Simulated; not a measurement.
# Band gap of PtSSe/PtSSe (1T bilayer) from density functionals to GW, part 2 of 2

Aim: the gap of PtSSe/PtSSe (1T bilayer) at several levels of theory on one structure, with the time that each takes.

Density functionals, hybrids and G0W0, plane waves, PAW. Known limits of the many-body steps: finite bands, screening cutoff and k mesh; no spin-orbit coupling in G0W0; no spin polarisation.

So far. Step 3 (PBEsol+SOC on the 6×6×1 mesh): Over mesh and listed points the gap is 0.750 eV, from k = (0.100, 0.100, 0.000) to k = (0.250, 0.000, 0.000). The least direct gap found is 0.847 eV, at k = (0.200, 0.000, 0.000). On the 6×6×1 mesh alone the same run gives 0.936 eV, so that mesh misses an edge of PBEsol+SOC: 0.936 − 0.750 = +0.186 eV.

### 5. G0W0@PBEsol, 6×6×1 mesh, 659 empty bands, screening to 75 eV, PAW set soft_1 files

G0W0 replaces the xc potential by a self-energy built once from the orbitals of the start. Levels are corrected in the window of bands that the input names, at points of the mesh.

This step: G0W0 on PBEsol, plane waves, PAW; PAW set soft_1.

input.yaml

```yaml
crystal:
  lattice:
    - [3.5876961505, 0.0, 0.0]
    - [-1.7938480753, 3.1070360074, 0.0]
    - [0.0, 0.0, 40.1]
  atoms:
    - { symbol: Pt, position: [0.0, 0.0, 0.4282011685] }
    - { symbol: S, position: [0.3333333333, 0.6666666667, 0.4580853978] }
    - { symbol: Se, position: [0.6666666667, 0.3333333333, 0.3947773364] }
    - { symbol: Pt, position: [0.6666666667, 0.3333333333, 0.5752254939] }
    - { symbol: S, position: [0.0, 0.0, 0.6052226636] }
    - { symbol: Se, position: [0.3333333333, 0.6666666667, 0.5418687614] }
  periodic: [true, true, false]
kpoints:
  mp_grid: { grid: [6, 6, 1] }
hamiltonian:
  xc: pbesol
  pseudopotentials: { kind: paw, paw: { folder: soft_1 }, xc_functional: pbe }
scf:
  occupations: { method: fixed }
  convergence: { dr2_threshold: 1.0e-10 }
gw:
  n_empty_bands: 659
  ecut_chi: 75.0
  qp_bands: [v2, c2]
  qp_kpoints: band_edges
  screening: { model: contour_deformation }
```

Command:

```sh
> dft run input.yaml --threads 8 --pin off --max-ram 17510MiB --backend cpu --events-out ev --progress --plain --runs-dir out
```

Numbers of over 12 decimals in the logs are rounded to 6 here.

The log of the run:

```text
[...]
Crystal: 6 atoms, lattice volume = 446.999 Å³
Basis set: ecut = 420 eV, 8577 PW (Γ)
Bands: 48, of which v1, the nominal top of the filled ones, is band 40 counted from 1 (39 counted from 0)
Symmetry: 6 space group operations
[...]
k-points: 7 of 36 (time reversal used)
[...]
1    42     -3.8326   -16.2078    -2.8254   -19.5711  0.7200    -3.2800    -3.2946  root
[...]
6    39     -6.5848   -25.1351     3.1817   -21.7793  0.7004    -6.7601    -6.7588  root
     6    40     -6.4700   -25.4766     3.5271   -21.7364  0.6871    -6.6857    -6.6830  root
     6    41     -4.5995   -16.1302    -3.0118   -19.6804  0.7162    -4.0467    -4.0610  root
     6    42     -4.0871   -15.9336    -3.2686   -19.7597  0.7113    -3.5107    -3.5296  root
[key lines of the parts left out:]
SCF converged after 17 iterations
Free energy (F): -37391.161218 eV
Fermi energy:    -5.591441 eV
```

It took 12 min on 8 threads of Arm Neoverse V1, shared host; peak memory 16 GiB; 1.5 h of CPU time.

Numbers from this step:

* bands summed: 699
* plane waves in the screening matrix: 711
* G0W0 gap over the corrected points: 1.708 eV
* k of the valence top: 0, 0.1667, 0
* k of the conduction bottom: 0.3333, 0.3333, 0
* starting gap on the mesh: 0.9920 eV
* Z at the valence top: 0.7127
* Z at the conduction bottom: 0.7162
* least direct G0W0 gap over the corrected points: 1.839 eV

Over 6 of 7 irreducible mesh points the G0W0 gap is 1.708 eV, from k = (0.000, 0.167, 0.000) to k = (0.333, 0.333, 0.000). The PBEsol gap of this run on the mesh is 0.992 eV. The two states that bound the G0W0 gap lie that far apart at the start, so the correction of the gap is 1.708 − 0.992 = +0.716 eV.

### 6. All levels together

Each gap is the least one over the points named; times are wall times on shared hosts, not benchmarks. A G0W0 time includes the run's own self-consistent start. Runs with listed points see these and the mesh alone, so an edge that moves elsewhere is missed. Rows marked * are further runs, not shown as steps, whose inputs differ from the G0W0 step on the same start in the columns given; solver thresholds can differ too.

```
       level   mesh       files, cutoff  bands summed, screening                          points  gap (eV)            valence top      conduction bottom  least direct gap (eV)     time
      PBEsol  6×6×1  soft_1 PAW, 420 eV                        -                   mesh and path     0.829  (0.100, 0.100, 0.000)  (0.250, 0.000, 0.000)                  0.961      8 s
  PBEsol+SOC  6×6×1  soft_1 PAW, 420 eV                        -          mesh and listed points     0.750  (0.100, 0.100, 0.000)  (0.250, 0.000, 0.000)                  0.847     34 s
       HSE06  6×6×1  soft_1 PAW, 420 eV                        -          mesh and listed points     1.430  (0.100, 0.100, 0.000)  (0.250, 0.000, 0.000)                  1.550  2.2 min
G0W0@PBEsol*  6×6×1  soft_1 PAW, 420 eV               306, 41 eV  6 of 7 irreducible mesh points     1.638  (0.000, 0.167, 0.000)  (0.333, 0.333, 0.000)                  1.769  1.7 min
 G0W0@PBEsol  6×6×1  soft_1 PAW, 420 eV               699, 75 eV  6 of 7 irreducible mesh points     1.708  (0.000, 0.167, 0.000)  (0.333, 0.333, 0.000)                  1.839   12 min
```

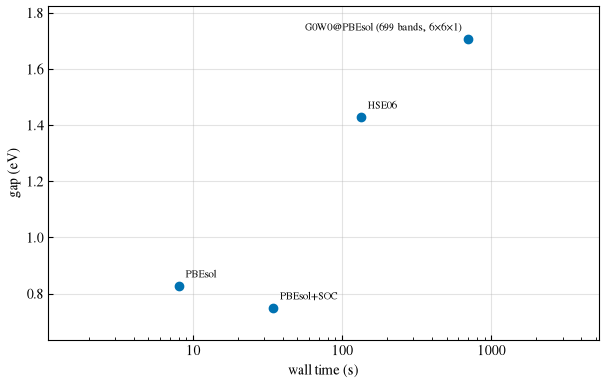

Gap against wall time for the runs shown as steps.

### 7. Results

```
PBEsol, over mesh and path                                          : 0.829 eV
PBEsol+SOC, over mesh and listed points                             : 0.750 eV
HSE06, over mesh and listed points                                  : 1.430 eV
G0W0@PBEsol (699 bands, 6×6×1), over 6 of 7 irreducible mesh points : 1.708 eV
known limits                                                        : finite bands, screening cutoff and k mesh; no spin-orbit coupling in G0W0; no spin polarisation
```

The rows run from 0.750 eV (PBEsol+SOC) to 1.708 eV (G0W0@PBEsol (699 bands, 6×6×1)). They differ in bands and screening cutoff of G0W0 and the points over which the gap was sought as well as in level, so only pairs that share these are like for like. PBEsol+SOC against PBEsol: 0.750 − 0.829 = −0.079 eV, with the same mesh, set of files (read in its fully relativistic form for the spin-orbit run) and cutoff, and both edges at the same k points. The spin-orbit run sees mesh and listed points alone, so its gap is an upper bound: the coupling can move an edge off these points, the more so as this crystal has no centre of inversion, and the change over the zone, its sign included where it is small, is not known. HSE06 against PBEsol: 1.430 − 0.829 = +0.601 eV, with the same mesh, files and cutoff, and both edges at the same k points. G0W0@PBEsol (699 bands, 6×6×1) moves the gap of its own start on the mesh by 1.708 − 0.992 = +0.716 eV, between the same two levels. Over mesh and path, PBEsol puts the valence top at k = (0.100, 0.100, 0.000) and conduction bottom at k = (0.250, 0.000, 0.000), where no G0W0 correction was computed. The G0W0 gap over the whole zone is therefore not known from this run; at its settings it can only be equal to or under the 1.708 eV found, and no correction is carried over from another point. For the start itself the gap is 0.829 eV over mesh and path and 0.992 eV on the mesh of the G0W0 run. What spin-orbit coupling does to the G0W0 levels was not computed, so no sum with the G0W0 gap is formed. For G0W0@PBEsol: from 306 bands and 41 eV to 699 bands and 75 eV the gap moves by 1.708 − 1.638 = +0.070 eV; bands and screening cutoff rise together, so their parts are not told apart. Two runs can't test a law of convergence, so the limit is not known. The G0W0 runs are scalar-relativistic. The runs have no spin polarisation, and the cell holds Pt; whether a magnetic state lies lower is not shown here. Where d states form a band edge, one-shot GW is known to depend on its start; the orbital character of the edges was not analysed here. No pair of G0W0 runs that differ in the mesh alone is shown (6×6×1 is a supercell whose nearest images lie 22 Å apart), so the error from the mesh is not known here. G0W0 is shown with one set of atomic data (soft_1 PAW), so the error from the files is not known here.

[Paths, hosts, dates, memory and timing lines, banners, echoed tables and standing remarks are left out of the program output.]

[Logs are printed without paths, hosts, clocks, repeated set-up lines and the standing remarks that a program may print on its own settings, such as how far it seeks lower states.]

[Runs of the session that timed out or met a known fault of the program may be left out.]

[Cells called generated may have been cut or substituted from an entry of the Crystallography Open Database or the Materials Project.]

[Hosts, paths, dates, database ids (printed as entryN), source tags and the programs' standing remarks are cut or masked in the printed files.]
